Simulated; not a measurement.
# Wannier-function calculation, with input and output: ZrS₂

The run: Wannier-function calculation of ZrS₂ (3 atoms in the cell). Method and program: maximally localised Wannier functions of PBE bands, plane waves, PAW, no spin polarisation.

The structure was built on a prototype by a generator. The geometry comes from this level: r2scan-rvv10. It belongs to a series of runs on one base structure; here: metal d and anion p. Figures and captions count atoms from 1; the log counts them from 0 in places.

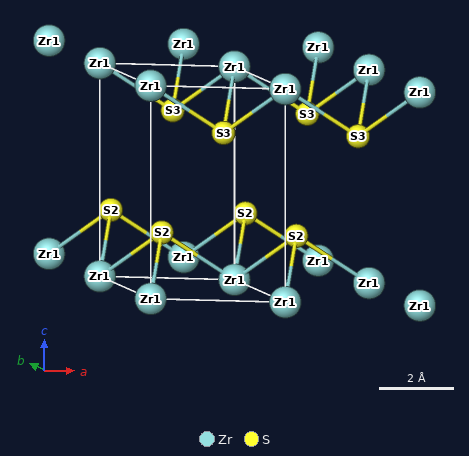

*The input geometry (ball-and-stick view of the cell of the calculation, repeated 2 × 2 × 1, seen slightly off an axis; atoms are numbered from 1 in the order of the input). An atom can appear more than once, as a periodic image.*

Near neighbours in the periodic cell (some may lie outside the picture): Zr has 6 S at 2.57 Å; S has 3 Zr at 2.57 Å.

The input:
```yaml
crystal:
  lattice:
    - [3.6743990861, 0.0, 0.0]
    - [-1.8371995431, 3.1821229522, 0.0]
    - [0.0, 0.0, 5.8568562897]
  atoms:
    - { symbol: Zr, position: [0.0, 0.0, 0.0] }
    - { symbol: S, position: [0.3333333333, 0.6666666667, 0.2462324589] }
    - { symbol: S, position: [0.6666666667, 0.3333333333, 0.7537675411] }
kpoints:
  mp_grid: { grid: [6, 6, 4] }
  band_path:
    path:
      - [[0.0, 0.0, 0.0], [0.5, 2.340700743781e-17, 1.034319625536e-34], [0.3333333333333, 0.3333333333333, -8.493857080861e-34], [0.0, 0.0, 0.0], [1.118213961836e-50, 7.626206554744e-52, 0.5], [0.5, 2.340700743781e-17, 0.5], [0.3333333333333, 0.3333333333333, 0.5], [1.118213961836e-50, 7.626206554744e-52, 0.5]]
      - [[0.5, 2.340700743781e-17, 0.5], [0.5, 2.340700743781e-17, 1.034319625536e-34]]
      - [[0.3333333333333, 0.3333333333333, 0.5], [0.3333333333333, 0.3333333333333, -8.493857080861e-34]]
    npoints: 10
hamiltonian:
  xc: pbe
scf:
  occupations: { method: fixed }
  n_extra_bands: 6
output:
  forces: false
  stress: false
  eigenvalues: true
  wannier:
    kmesh: [6, 6, 4]
    projections: [{ species: Zr, l: d, shell: 4 }, { species: S, l: p, shell: 3 }]
    minimise: true
    write_hr: true
    conv_tol: 1.0e-08
    max_iter: 3000
  write_density: true
  write_potential: true
  elf: true
  volumetric_format: npy
```

File wannier.win:
```
! dft wannier90 interface
! projections by site (counted from 0) and shell: 0 4D, 1 3P, 2 3P
! states of the run's bands (counted from 1): 7-15, combinations of 16-18
! their least projectability: 0.3737
num_bands = 11
num_wann  = 11
num_iter  = 2000
conv_tol = 1e-8
conv_window = 5
guiding_centres = true
write_hr = true

begin unit_cell_cart
Ang
       3.6743990860971567   2.8867614019453396e-11                      0.0
      -1.8371995430735781       3.1821229521880285                      0.0
                      0.0                      0.0             5.8568562897
end unit_cell_cart

begin atoms_frac
Zr                       0.0                      0.0                      0.0
S         0.3333333333333333       0.6666666666666666             0.2462324589
S         0.6666666666666666       0.3333333333333333             0.7537675411
end atoms_frac

mp_grid = 6 6 4
```

Run on 4 threads of Arm Neoverse V2, 24 GiB of memory available, shared host.

Launched with:
```bash
dft run input.yaml --threads 4 --pin off --max-ram 3686MiB --backend cpu --events-out ev --progress --plain --runs-dir out
```

Log:
```
scf.n_extra_bands = 6 over 12 filled bands (N_el = 24.0): the run solves 18 bands
Engine: dft, aarch64-unknown-linux-gnu
Pseudopotentials: kind: paw
Pseudopotential: Zr, paw, valence charge 12, recommended cutoff 420 eV (normal), Zr.paw
Pseudopotential: S, paw, valence charge 6, recommended cutoff 420 eV (normal), S.paw
Functional definition: PBE
  parameter kappa = 0.804
  parameter beta = 0.06672455060314922
  exchange = pbe_x(kappa = kappa, mu = beta*pi^2/3)
  correlation = pbe_c(beta = beta)
Crystal: 3 atoms, lattice volume = 68.481 Å³
Basis set: ecut = 420 eV, 1339 PW (Γ)
Bands: 18, of which v1, the nominal top of the filled ones, is band 12 counted from 1 (11 counted from 0)
Symmetry: 12 space group operations
Space group: P-3m1 (ITA 164), of the structure as read, at distance tolerance 4.1e-5 Å
k-points: 24 of 144
Non-local potential: Zr, projectors of the file, l = 0: 3, l = 1: 2, l = 2: 2, l = 3: 2
Non-local potential: S, projectors of the file, l = 0: 2, l = 1: 2, l = 2: 2
PAW form: soft (Blöchl's): semilocal exchange-correlation on the pseudo side does not see the compensation charge
PAW one-centre angular grid: Zr, 590 points (default); XC on 64 Gauss nodes
PAW one-centre angular grid: S, 110 points (default); XC on 64 Gauss nodes
Initial density: superposition of atomic densities (neutral atoms: chi_scale 0, normalization atom), corrected by the library's trained network
Initial wavefunctions: pseudopotential atomic-orbital guess
Functional: x = pbe(κ = 0.804, μ = 0.2195149727645171), c = pbe(β = 0.06672455060314922)
SCF iter   1: F=—  HF=-5992.609971 eV  |F-HF|=—  |Δ(HF+E_count)|=         —  Δρ=1.30e-3  dr2=1.53e-3  ethr=1.77e-3  ⟨swp⟩=4.5  Hψ=2042  notcnv=0  defer=84
preconditioner: auto → Resta (q_TF=auto, 2.291 Å⁻¹)  ε∞=5.1  [insulator: Δε(μ)=0.885 eV  Ē_g=8.881 eV  n_scr=22 (ndim 8)  ℏωp=17.9 eV  f_vac=0.015  ε∞_Penn≈5.1]
SCF iter   2: F=—  HF=-5992.609112 eV  |F-HF|=—  |Δ(HF+E_count)|=   8.60e-4  Δρ=6.85e-4  dr2=3.50e-4  ethr=6.37e-6  ⟨swp⟩=2.2  Hψ=897  notcnv=0  defer=93
SCF iter   3: F=—  HF=-5992.609293 eV  |F-HF|=—  |Δ(HF+E_count)|=   1.82e-4  Δρ=1.36e-4  dr2=1.14e-5  ethr=1.46e-6  ⟨swp⟩=2.0  Hψ=601  notcnv=0  defer=90
SCF iter   4: F=—  HF=-5992.609300 eV  |F-HF|=—  |Δ(HF+E_count)|=   6.49e-6  Δρ=3.86e-5  dr2=2.05e-6  ethr=4.75e-8  ⟨swp⟩=2.0  Hψ=605  notcnv=0  defer=25
iter 5 did not close the SCF: its close was put off for the readings that it lacked (scf_convergence_deferred on its scf_iter line)
SCF iter   5: F=-5992.609300 eV  HF=-5992.609300 eV  |F-HF|=9.79e-8  |Δ(HF+E_count)|=   4.19e-7  Δρ=9.85e-6  dr2=8.72e-8  ethr=8.54e-9  ⟨swp⟩=2.0  Hψ=551  notcnv=0  defer=26
SCF iter   6: F=-5992.609300 eV  HF=-5992.609300 eV  |F-HF|=2.85e-9  |Δ(HF+E_count)|=   1.09e-7  Δρ=2.59e-6  dr2=1.01e-8  ethr=3.63e-10  ⟨swp⟩=6.0  Hψ=1863  notcnv=0
SCF 1 converged in 6 iterations: F = -5992.609300 eV  dr2 = 1.01e-8
  greatest PAW one-centre occupation: 0.995 electrons in one spin orbital (limit 2), on the Zr atom at site 0 (counted from 0), in its partial waves of l = 0
```

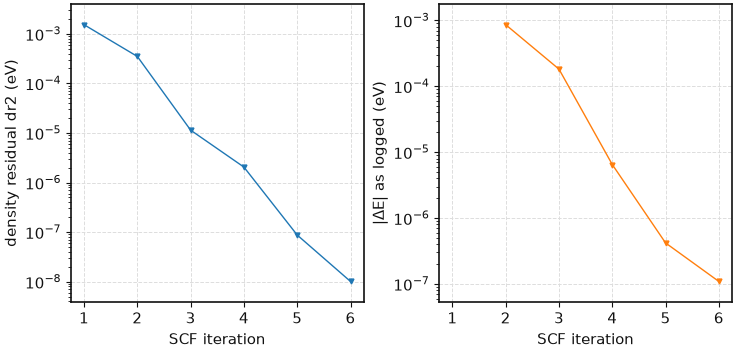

*Convergence of the self-consistent field: density residual dr2 and size of the energy change against the SCF iteration.*

The residual falls at every step.

```
NSCF: frozen V_eff on 93 k-points
NSCF: frozen V_eff on 27 k-points
the Wannier pass solved 27 of the 144 points of its mesh, and has the states at the others by symmetry: states obtained by the crystal's operations at points that were solved too leave a residual of 2.52e-13 eV (read by the count's bands and the next), within 1.11e-5 eV
NSCF: frozen V_eff on 27 k-points
the Wannier pass solved 27 of the 144 points of its mesh, and has the states at the others by symmetry: states obtained by the crystal's operations at points that were solved too leave a residual of 3.61e-13 eV (read by the count's bands and the next), within 1.11e-5 eV
SCF converged after 6 iterations
Free energy (F): -5992.609300 eV
Harris-Foulkes:  -5992.609300 eV  (|F-HF|=2.85e-9)
Internal energy: -5992.609300 eV  (E = F + TS)
E sigma→0 (E₀):  -5992.609300 eV
Fermi energy:    7.063945 eV
--- Per-component energies (eV) ---
  E_band       = -166.645852
  E_kinetic    = 546.692292
  E_local      = -1300.293956  (includes V_loc(G=0)·N_el)
  E_nonlocal   = 134.576819
  E_hartree    = 454.283383
  E_xc         = -356.893477
  E_vxc        = -366.997986  (∫ρ·V_xc dr)
  E_paw        = -4153.821692  (= ΣΔE_a)
  E_vpaw       = -89.187135  (= ΣTr[D̂ρ^β])
  E_aug_tail   = 0.000027  (compensation charges beyond the density's cutoff)
  E_ewald      = -1317.152698
  E_smearing   = -0.000000  (= −TS)
  E_closure    = 0.000000  (closes the sum)
  Σ components = -5992.609300   (vs F -5992.609300, Δ=0.00e0)
--- Band table (eV; the first three rows and the last of 24) ---
  k-point 0: bands = ["-41.9949", "-20.0604", "-19.9070", "-19.9070", "-5.6987", "-4.1955", "2.6000", "4.1804", "4.1804", "6.8947", "6.8947", "7.0639", "8.5583", "8.5583", "9.3713", "11.9011", "11.9011", "12.7836"]
  k-point 1: bands = ["-41.9949", "-20.0607", "-19.9070", "-19.9070", "-5.5846", "-4.3797", "3.0341", "4.2010", "4.2010", "6.2099", "6.8214", "6.8214", "8.5396", "8.5396", "9.6029", "12.0940", "12.0940", "12.9936"]
  k-point 2: bands = ["-41.9949", "-20.0610", "-19.9070", "-19.9070", "-5.4276", "-4.6033", "3.7178", "4.2223", "4.2223", "5.2361", "6.7499", "6.7499", "8.5205", "8.5205", "9.7126", "12.3019", "12.3019", "13.2855"]
  k-point 23: bands = ["-41.9740", "-20.0844", "-20.0844", "-19.9964", "-4.4035", "-4.4035", "3.4934", "3.4934", "3.9498", "5.0022", "5.2243", "5.2243", "9.2953", "9.8737", "9.8737", "12.5771", "12.5771", "15.2109"]
Wannier search: line search 1 of at most 3000: gauge-dependent spread (as the search counts it) 1.4170889 Å², largest recent change 3.7e-1 Å² and fall left 5.0e-4 Å² against conv_tol 1.0e-8 Å², 0 stops escaped
WARN: [file] 162 periodic images of 162 elements of H(R) lie 4.88e-4 to 1.95e-3 Å beyond their element's nearest image, near the 9.77e-4 Å window within which an element is shared among its images; whether they share it moves the interpolated H(k) by 9.2e-3 eV (Frobenius norm, root mean square over the Brillouin zone); at the model's own mesh points H(k) does not change
```

File rho_z.tsv:
```
# z_ang	rho[e/angstrom^3]
# format = dft-planar-average/11
# lattice	3.674399086	0.000000000	0.000000000
# lattice	-1.837199543	3.182122952	0.000000000
# lattice	0.000000000	0.000000000	5.856856290
# sites	3
# site	40	0.000000000	0.000000000	0.000000000
# site	16	-0.000000000	2.121415301	1.442148126
# site	16	1.837199543	1.060707651	4.414708164
0.000000	7.552591e-1
0.146421	7.470938e-1
0.292843	7.086679e-1
0.439264	6.268777e-1
0.585686	5.251947e-1
0.732107	4.458762e-1
0.878528	4.073711e-1
1.024950	3.946250e-1
1.171371	3.840612e-1
1.317793	3.677122e-1
1.464214	3.512758e-1
1.610635	3.372891e-1
1.757057	3.178291e-1
1.903478	2.826770e-1
2.049900	2.312243e-1
2.196321	1.736520e-1
2.342743	1.222739e-1
2.489164	8.382387e-2
2.635585	5.878608e-2
2.782007	4.501309e-2
2.928428	4.065232e-2
3.074850	4.501309e-2
3.221271	5.878608e-2
3.367692	8.382387e-2
3.514114	1.222739e-1
3.660535	1.736520e-1
3.806957	2.312243e-1
3.953378	2.826770e-1
4.099799	3.178291e-1
4.246221	3.372891e-1
4.392642	3.512758e-1
4.539064	3.677122e-1
4.685485	3.840612e-1
4.831906	3.946250e-1
4.978328	4.073711e-1
5.124749	4.458762e-1
5.271171	5.251947e-1
5.417592	6.268777e-1
5.564013	7.086679e-1
5.710435	7.470938e-1
```

File wannier.spreads.toml:
```
omega_i_ang2 = 21.711430079938786
omega_d_ang2 = 0.0059945266319325575
omega_od_ang2 = 1.3591838382131969
omega_total_ang2 = 23.076608444783915
least_projectability = 0.3736797592379765
b_vectors_match_mmn = true
n_iter = 60
converged = true
rejected_fitted_steps = 1

[[wannier]]
r = [1.8404304610561533, 1.0732802953137408, 4.466422516935574]
spread = 1.8502260301104982

[[wannier]]
r = [-0.00973492506020296, 2.1302648930759616, 1.3904693739042844]
spread = 1.8507784788469142

[[wannier]]
r = [0.006453558182541909, 2.1121495832301598, 1.3904015270682253]
spread = 1.8509750497275288

[[wannier]]
r = [1.831852478116393, 1.0505820729960664, 4.466420239272469]
spread = 1.8515894218591455

[[wannier]]
r = [1.8391324340483075, 1.0585053119943284, 4.362188864524306]
spread = 1.8776618098349331

[[wannier]]
r = [0.0029429815064703794, 2.1217893435056463, 1.4946663400235156]
spread = 1.8777216484096781

[[wannier]]
r = [0.000010661303149085997, -0.000016059089206539074, 0.00000485543122753277]
spread = 1.92045411891554

[[wannier]]
r = [0.00000013003688706777333, -0.0000011380708673458415, -0.000006396332591096336]
spread = 1.9254165203253168

[[wannier]]
r = [0.000022340316074854098, -0.0000008222812708358591, 0.0000030014369469766884]
spread = 1.9256317688643538

[[wannier]]
r = [-0.00004234901939465569, 0.000015082938634166339, -0.0000030251315657773654]
spread = 3.0729166225599753

[[wannier]]
r = [-0.00002524848623226324, 0.00001439102231862387, 0.000001725377818661442]
spread = 3.073236975330888

[[curvature_check]]
after_line_search = 17
omega_tilde_before_ang2 = 1.377167772094186
krylov_steps = 38
lowest_ritz_value_ang2 = -0.04712572784588956
residual_ang2 = 1.2957879108236802e-18
settled = true
first_negative_step = 3
curvature_along_ang2 = -0.04712570203510626
angle_rad = 0.8283621280925227
omega_tilde_after_ang2 = 1.3659250640884857
outcome = "escaped"

[[curvature_check]]
after_line_search = 27
omega_tilde_before_ang2 = 1.365184006860468
krylov_steps = 38
lowest_ritz_value_ang2 = -4.584128412986518e-5
residual_ang2 = 2.8256890689377507e-13
settled = true
first_negative_step = 7
curvature_along_ang2 = -6.116895481252808e-5
angle_rad = 0.08671533216080476
omega_tilde_after_ang2 = 1.365183486138423
outcome = "escaped"

[[curvature_check]]
after_line_search = 47
omega_tilde_before_ang2 = 1.3651788529065954
krylov_steps = 39
lowest_ritz_value_ang2 = -4.715934034900498e-6
residual_ang2 = 2.8176365026139585e-14
settled = true
first_negative_step = 21
curvature_along_ang2 = -4.715934034900499e-6
angle_rad = 0.047877253172652616
omega_tilde_after_ang2 = 1.3651787363628276
outcome = "escaped"

[[curvature_check]]
after_line_search = 60
omega_tilde_before_ang2 = 1.3651783648451294
krylov_steps = 38
lowest_ritz_value_ang2 = 1.4328886737385465e-5
residual_ang2 = 1.2668736253681285e-13
settled = true
outcome = "no-negative-curvature"
```

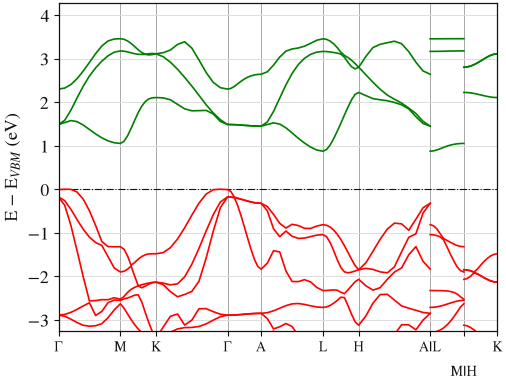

*Band structure along Γ–M–K–Γ–A–L–H–A|L–M|H–K, with energies from the valence-band top.*

There is a gap of 0.87 eV on this path, indirect, from between K and Γ to L.

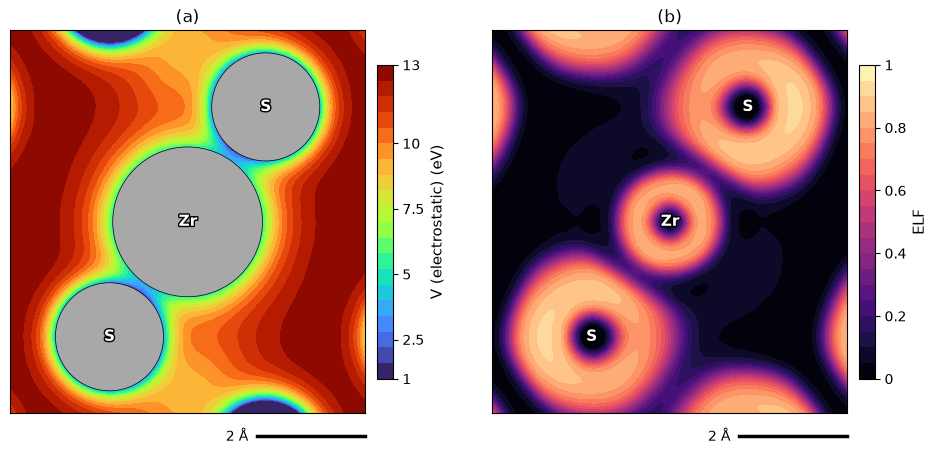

*(a) electrostatic potential (local pseudopotential plus Hartree) felt by an electron; (b) electron localisation function on the (110) plane of the conventional cell. Grey discs, where drawn, cover atomic cores.*

The section cuts through Zr and S sites. Zr–S (2.57 Å): the ELF is about 0.40 at the midpoint. The strong features right at Zr lie inside the PAW spheres (semicore, d or f shells) and say nothing about bonding. Outside the cores the potential energy rises away from the atoms and is highest about 2.0 Å from the nearest atoms; outside the discs it spans about 11 eV, and its zero is arbitrary. In a PAW calculation such maps are meaningful between the atoms, not at the nuclei.

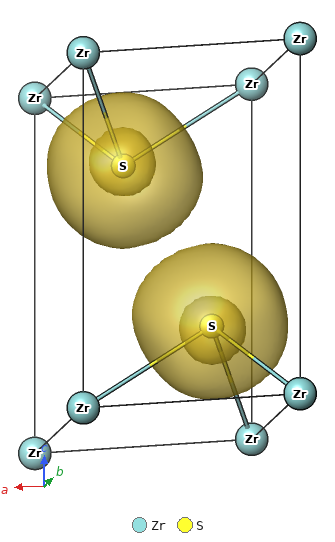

*Isosurface of the ELF at 0.7 (yellow), seen at an oblique angle. Core shells and regions of very low density are left out. Sticks mark near contacts. The outline is the cell set on symmetry axes.*

Values along the shortest contacts: Zr–S (2.57 Å): the ELF is about 0.40 at the midpoint.

Key numbers:

```json
{"quantity": "outcome", "value": "converged"}
{"quantity": "space group (tolerance 0.01 Å)", "value": "P-3m1 (164)"}
{"quantity": "electrons treated", "value": "24"}
{"quantity": "free energy", "value": "−5992.6093 eV"}
{"quantity": "total spread of the Wannier functions", "value": "23.077 Å²"}
{"quantity": "Fermi energy", "value": "7.064 eV"}
{"quantity": "gap on the k-point mesh", "value": "0.88 eV"}
{"quantity": "wall time", "value": "3.1 s (CPU time 11 s)"}
{"quantity": "peak memory", "value": "0.39 GiB"}
```
